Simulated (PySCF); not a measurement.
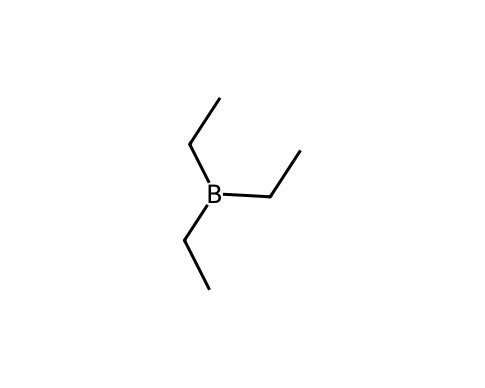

Simulated data, not a measurement (program: PySCF).

A structural formula.

Q: Give its SMILES.

A: CCB(CC)CC

Q: Give the formula, hydrogens included.

A: C6H15B.

Q: An optimisation with PBE0-D3(BJ)/def2-SVP gave a structure of which point group?

A: C1. Other conformers may differ.

Run time: the PBE0-D3(BJ)/def2-SVP geometry optimisation behind this (22 atoms in its input) needed 46 s of wall time on one thread (processor not recorded).
